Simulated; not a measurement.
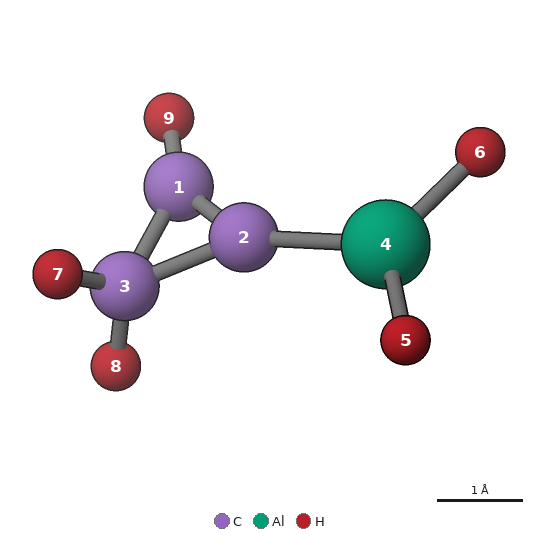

The computed structure is the end point of a PBE-D4/def2-SVP optimisation. No frequency run is at hand to confirm it as a minimum.

### What is the geometry at Al4?

Al4 has 3 neighbours (C2 at 1.93, H5 at 1.60, H6 at 1.60 Å); the arrangement is trigonal planar.

### What is the dihedral angle Al4–C2–C3–C1?

180° in size, that is anti.

Timing: the calculation behind this (9 atoms in its input) took 23 s of wall time on 2 threads of Arm Neoverse V2. The host was shared with other jobs. The program was a development build.
